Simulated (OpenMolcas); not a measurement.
C2H7NSi (SMILES C=C[SiH2]N): the energy, rung by rung

C2H7NSi: 11 atoms, total charge 0, spin state singlet. As SMILES, `C=C[SiH2]N`. The coordinates come from a PBE0-D4/def2-TZVP relaxation. This is one conformer, not always the lowest.

```xyz
11

C    -0.6761    1.3370   -0.9450
C     0.0893    1.2086    0.1351
Si    0.5965   -0.4445    0.8326
N     0.0029   -1.8037   -0.0286
H    -0.9671    2.3046   -1.3447
H    -1.0468    0.4656   -1.4791
H     0.4330    2.1167    0.6316
H     0.0995   -0.5366    2.2326
H     2.0832   -0.5167    0.8360
H     0.4049   -2.0860   -0.9063
H    -0.9538   -2.1021    0.0563
```

Quantity: the energy change with the N4–H11 bond stretched from 1.006 to 1.307 Å, in eV. The values are calculated.

```
                      level                 kind     program  value (eV)  CPU time (all runs)
   PBE/cc-pVDZ (restricted)                  GGA  OpenMolcas        1.03              2.3 min
revPBE/cc-pVDZ (restricted)                  GGA  OpenMolcas        1.02              2.2 min
 M06-L/cc-pVDZ (restricted)             meta-GGA  OpenMolcas        1.16              2.9 min
  TPSS/cc-pVDZ (restricted)             meta-GGA  OpenMolcas        1.04                3 min
M06-2X/cc-pVDZ (restricted)      hybrid meta-GGA  OpenMolcas        1.15              2.7 min
  PBE0/cc-pVDZ (restricted)        global hybrid  OpenMolcas        1.15                2 min
B2PLYP/cc-pVDZ (restricted)        double hybrid  OpenMolcas        1.13                 98 s
   MP2/cc-pVDZ (restricted)  perturbation theory  OpenMolcas        1.15                 24 s
```

The first shape isn't each level's own minimum. The values span 1.02 to 1.16 eV. CPU times are rough (shared hosts).

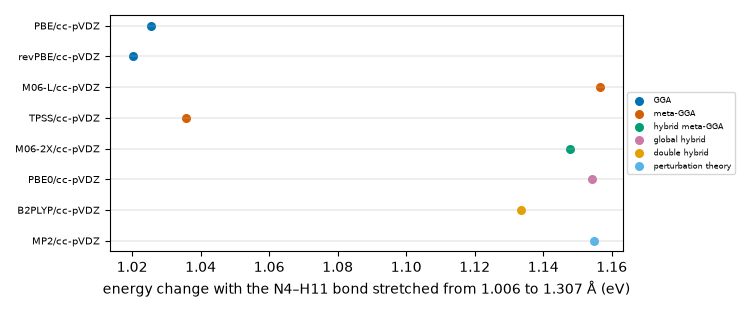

The values of the table, level by level.

Timing: 16 timed runs behind this (inputs of 11 atoms) needed 12 s to 1.7 min of wall time each (median 73 s), on one thread of Intel Xeon Platinum 8259CL (Skylake/Cascade Lake). Launch command of the longest: `pymolcas mol.input > mol.log`. The machines were shared, so the times are rough.
